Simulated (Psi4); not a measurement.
# Cu2 (SMILES [Cu][Cu]) at SVWN5/def2-SVPD

What is the energy change on altering one bond length of Cu2 at SVWN5/def2-SVPD? 

Program for the calculation: Psi4 1.11.

5 further runs of the same task are left out: 5 that didn't finish.

## 1. Starting point

The species is Cu2 (2 atoms), meant as a singlet with charge 0. As SMILES, `[Cu][Cu]`. The bond length is the measured one.

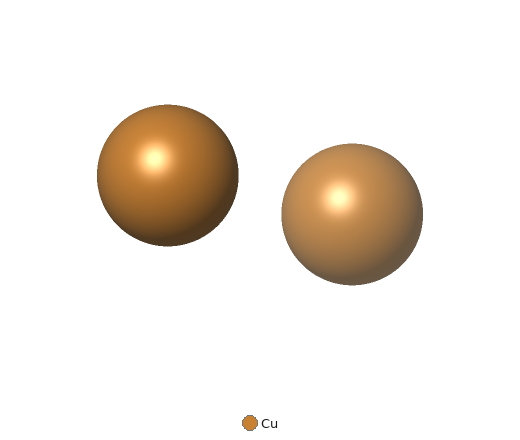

The structure, seen from a chosen angle (copper orange).

## 2. Energy and gradient at SVWN5/def2-SVPD

job.py reads:

```python
import psi4

psi4.set_memory(1600000000)
psi4.set_num_threads(1)
psi4.set_output_file('output.dat', False)

molecule = psi4.geometry("""
0 1
Cu     0.000000     0.000000     0.000000
Cu     0.000000     0.000000     2.219700
symmetry c1
""")

psi4.set_options({
    'basis': 'def2-SVPD',
    'reference': 'rks',
    'puream': True,
    'e_convergence': 1e-09,
    'd_convergence': 1e-08,
    'scf_type': 'pk',
    'dft_radial_points': 99,
    'dft_spherical_points': 590,
})

E, wfn = psi4.gradient("scf", dft_functional={"name": "SVWN5", "x_functionals": {"LDA_X": {}}, "c_functionals": {"LDA_C_VWN": {}}}, return_wfn=True)
psi4.oeprop(wfn, "WIBERG_LOWDIN_INDICES", "LOWDIN_CHARGES", "DIPOLE", title="SCF")
print('gradient / Eh bohr^-1')
print(E.np.round(6))
print(f'energy = {wfn.energy():.10f} Eh')
for k, v in sorted(psi4.core.scalar_variables().items()):
    print(f'{k:45s} {v:18.10f}')
```

Launch:

```bash
$ python job.py
```

output.dat:

```text
[...]
  Running in c1 symmetry.
[...]
  Nuclear repulsion =  200.494676836270656
[...]
  Multiplicity = 1
[...]
  Nalpha       = 29
  Nbeta        = 29
[...]
    Number of basis functions: 68
[...]
   @RKS iter   1: -3270.69245863600281   -4.11520e-01   4.39560e-02 ADIIS/DIIS
[...]
   @RKS iter  12: -3275.03289499317907   -5.00222e-12   8.12297e-10 DIIS
[...]
    Orbital Energies [Eh]
    ---------------------
    Doubly Occupied:
       1A   -320.811163     2A   -320.811125     3A    -38.184819
       4A    -38.184771     5A    -33.544752     6A    -33.544751
       7A    -33.541086     8A    -33.541086     9A    -33.541063
      10A    -33.541063    11A     -4.033421    12A     -4.032726
      13A     -2.594067    14A     -2.588764    15A     -2.582137
      16A     -2.582137    17A     -2.581622    18A     -2.581622
      19A     -0.223397    20A     -0.192146    21A     -0.192146
      22A     -0.179805    23A     -0.168772    24A     -0.168772
      25A     -0.162420    26A     -0.162420    27A     -0.160084
      28A     -0.159843    29A     -0.159843
[...]
  @RKS Final Energy: -3275.03289499317907
   => Energetics <=
    Nuclear Repulsion Energy =            200.4946768362706564
    One-Electron Energy =               -4974.4866681699586479
    Two-Electron Energy =                1627.7490596551315321
    DFT Exchange-Correlation Energy =    -128.7899633146224119
    Empirical Dispersion Energy =           0.0000000000000000
    VV10 Nonlocal Energy =                  0.0000000000000000
    Total Energy =                      -3275.0328949931790703
[...]
  -Total Gradient:
     Atom            X                  Y                   Z
    ------   -----------------  -----------------  -----------------
       1       -0.000000000000     0.000000000000    -0.015098185986
       2       -0.000000000000     0.000000000000     0.015098185984
[...]
 Multipole Moments:
 ------------------------------------------------------------------------------------
     Multipole            Electronic (a.u.)      Nuclear  (a.u.)        Total (a.u.)
 ------------------------------------------------------------------------------------
 L = 1.  Multiply by 2.5417464519 to convert [e a0] to [Debye]
 Dipole X            :          0.0000000            0.0000000            0.0000000
 Dipole Y            :          0.0000000            0.0000000            0.0000000
 Dipole Z            :         -0.0000005            0.0000000           -0.0000005
 Magnitude           :                                                    0.0000005
[...]
```

On the terminal:

```text
gradient / Eh bohr^-1
[[-0.        0.       -0.015098]
 [-0.        0.        0.015098]]
energy = -3275.0328949932 Eh
CURRENT ENERGY                                  -3275.0328949932
CURRENT REFERENCE ENERGY                        -3275.0328949932
DD SOLVATION ENERGY                                 0.0000000000
DFT FUNCTIONAL TOTAL ENERGY                     -3275.0328949932
DFT TOTAL ENERGY                                -3275.0328949932
DFT VV10 ENERGY                                     0.0000000000
DFT XC ENERGY                                    -128.7899633146
GRID ELECTRONS ALPHA                               29.0000002026
GRID ELECTRONS BETA                                29.0000002026
GRID ELECTRONS TOTAL                               58.0000004052
NUCLEAR REPULSION ENERGY                          200.4946768363
ONE-ELECTRON ENERGY                             -4974.4866681700
PCM POLARIZATION ENERGY                             0.0000000000
PE ENERGY                                           0.0000000000
SCF ITERATION ENERGY                            -3275.0328949932
SCF ITERATIONS                                     12.0000000000
SCF TOTAL ENERGY                                -3275.0328949932
TWO-ELECTRON ENERGY                              1627.7490596551
XC GRID RADIAL POINTS                              99.0000000000
XC GRID SPHERICAL POINTS                          590.0000000000
XC GRID TOTAL POINTS                           109916.0000000000
```

It took 5.4 s on 1 thread of Intel Xeon 6975P-C (Granite Rapids), shared host; peak memory 0.3 GiB.

## 3. The distorted shape: the energy at SVWN5/def2-SVPD

cu2.dat reads:

```
memory 1.6 GB

molecule m {
  Cu     0.00000000     0.00000000    -3.35577565
  Cu     0.00000000     0.00000000     4.19462508
  units au
  symmetry c1
}

set globals {
  basis                def2-SVPD
  puream               true
  e_convergence        1e-09
  d_convergence        1e-08
  scf_type             pk
  dft_radial_points    99
  dft_spherical_points 590
}

energy('scf', dft_functional={"name": "SVWN5", "x_functionals": {"LDA_X": {}}, "c_functionals": {"LDA_C_VWN": {}}})
```

Launch:

```bash
$ psi4 cu2.dat cu2.out -n 1
```

cu2.out:

```text
[...]
  Running in c1 symmetry.
[...]
  Nuclear repulsion =  111.384816524831010
[...]
  Multiplicity = 1
[...]
  Nalpha       = 29
  Nbeta        = 29
[...]
    Number of basis functions: 68
[...]
   @RKS iter   1: -3270.78227142411424   -1.24786e+00   4.26850e-02 ADIIS/DIIS
[...]
   @RKS iter  16: -3274.93462526047551    9.09495e-13   2.83609e-10 DIIS
[...]
    Orbital Energies [Eh]
    ---------------------
    Doubly Occupied:
       1A   -320.783851     2A   -320.783843     3A    -38.155083
       4A    -38.155069     5A    -33.512991     6A    -33.512980
       7A    -33.512615     8A    -33.512615     9A    -33.512612
      10A    -33.512612    11A     -4.011051    12A     -4.011043
      13A     -2.565153    14A     -2.565148    15A     -2.563222
      16A     -2.563222    17A     -2.563222    18A     -2.563222
      19A     -0.167277    20A     -0.155753    21A     -0.153488
      22A     -0.153488    23A     -0.153447    24A     -0.153447
      25A     -0.153132    26A     -0.151993    27A     -0.151992
      28A     -0.151982    29A     -0.151982
[...]
  @RKS Final Energy: -3274.93462526047551
   => Energetics <=
    Nuclear Repulsion Energy =            111.3848165248310096
    One-Electron Energy =               -4797.4537882743643422
    Two-Electron Energy =                1539.9334719364612738
    DFT Exchange-Correlation Energy =    -128.7991254474038101
    Empirical Dispersion Energy =           0.0000000000000000
    VV10 Nonlocal Energy =                  0.0000000000000000
    Total Energy =                      -3274.9346252604755136
[...]
 Multipole Moments:
 ------------------------------------------------------------------------------------
     Multipole            Electronic (a.u.)      Nuclear  (a.u.)        Total (a.u.)
 ------------------------------------------------------------------------------------
 L = 1.  Multiply by 2.5417464519 to convert [e a0] to [Debye]
 Dipole X            :         -0.0000000            0.0000000           -0.0000000
 Dipole Y            :          0.0000000            0.0000000            0.0000000
 Dipole Z            :          0.0000001            0.0000000            0.0000001
 Magnitude           :                                                    0.0000001
[...]
```

Run time: 2.8 s. Hardware: 1 thread of Intel Xeon 6975P-C (Granite Rapids), shared host; peak memory 0.29 GiB.

## 4. Results

Level: SVWN5/def2-SVPD.

| quantity | value |
| --- | --- |
| first shape: total energy | -3275.03289 Eh |
| first shape: dipole moment | 0.00 D |
| first shape: HOMO energy | -4.35 eV |
| first shape: LUMO energy | -2.93 eV |
| first shape: HOMO–LUMO gap | 1.42 eV |
| first shape: largest force on an atom | 0.776 eV/Å |
| distorted shape: total energy | -3274.93463 Eh |
| distorted shape: dipole moment | 0.00 D |
| distorted shape: HOMO energy | -4.14 eV |
| distorted shape: LUMO energy | -3.81 eV |
| distorted shape: HOMO–LUMO gap | 0.33 eV |
| energy change with the Cu1–Cu2 bond stretched from 2.220 to 3.995 Å | 2.674 eV |

One bond (distorted shape) is far stretched, which a spin-restricted single reference describes badly; a broken-symmetry solution may lie lower. With the Cu1–Cu2 bond stretched from 2.220 to 3.995 Å the energy rises by 2.67 eV (258 kJ/mol). The first shape isn't relaxed at this level, so the change isn't measured from a minimum. A restricted reference can't describe the breaking bond well at this length. The largest force (first shape) is 0.78 eV/Å: the shape isn't a stationary point for this species at this level.
